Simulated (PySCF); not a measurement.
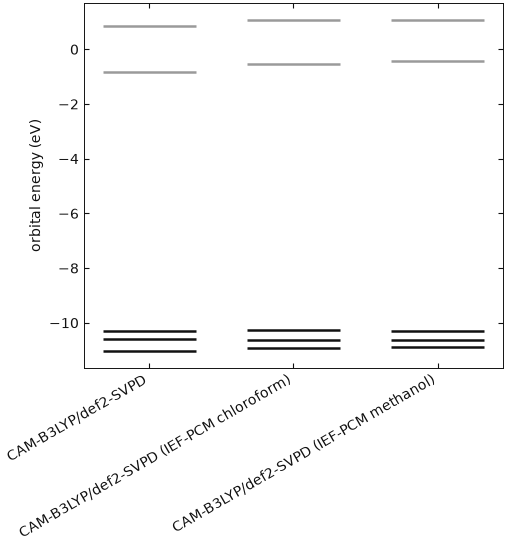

Frontier orbital energies of C₄H₅F₃O₂S, SMILES C=C(C(F)(F)F)S(C)(=O)=O at one geometry, PySCF 2.14.0, at a PBE0-D3(BJ)/def2-SVP geometry (no frequency check). Empty levels are grey, levels within 0.1 eV stand side by side; all columns show the same few orbitals around the gap.

Compare the HOMO-LUMO separations.

Answer. The separation grows from 9.48 eV (CAM-B3LYP/def2-SVPD) to 9.86 eV (CAM-B3LYP/def2-SVPD (IEF-PCM methanol)).

| level | HOMO (eV) | LUMO (eV) | separation (eV) |
| --- | --- | --- | --- |
| CAM-B3LYP/def2-SVPD | −10.30 | −0.82 | 9.48 |
| CAM-B3LYP/def2-SVPD (IEF-PCM chloroform) | −10.28 | −0.53 | 9.76 |
| CAM-B3LYP/def2-SVPD (IEF-PCM methanol) | −10.29 | −0.43 | 9.86 |

Caveats, for all or some of the runs: empty levels above zero depend strongly on the basis; one conformer of a flexible molecule.

Cost: 3 timed runs behind this (TDDFT CAM-B3LYP/def2-SVPD; inputs of 15 atoms) took 2.4 to 3.1 min of wall time each, on one thread of Arm Neoverse N1. The hosts were shared, so the times are rough.
